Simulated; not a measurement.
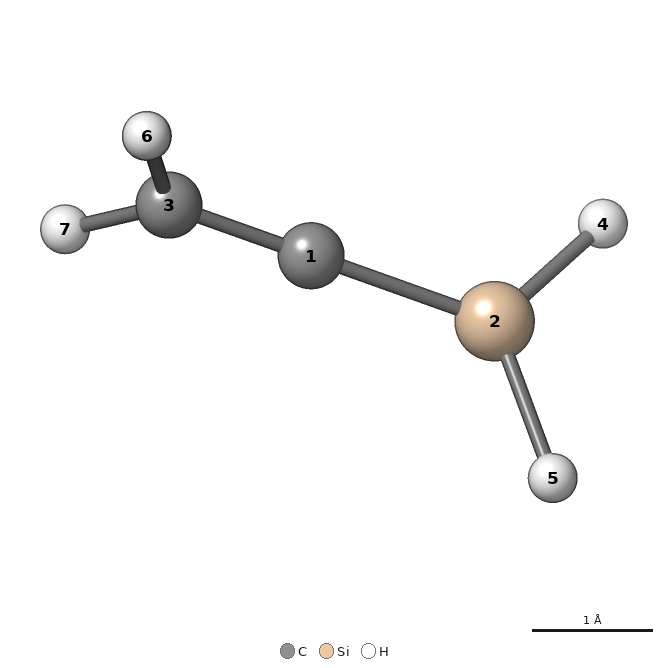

Atoms carry their numbers in the input. The computed structure is the end point of a PBE0-D4/def2-TZVP optimisation. No frequency run is at hand to confirm it as a minimum.

### How are the neighbours of atom 2 arranged?

Si2 has 3 neighbours (C1 at 1.68, H4 at 1.47, H5 at 1.47 Å); the arrangement is trigonal planar.

### What is the geometry at C3?

C3 has 3 neighbours (C1 at 1.30, H6 at 1.09, H7 at 1.09 Å); the arrangement is trigonal planar.

### Describe the coordination of atom 1.

C1 has 2 neighbours (Si2 at 1.68, C3 at 1.30 Å); the arrangement is linear.

Cost: the PBE0-D4/def2-TZVP run behind this (7 atoms in its input) needed 6 s on 2 threads of Intel Xeon 6975P-C. The host was shared with other jobs. The program was a development build.
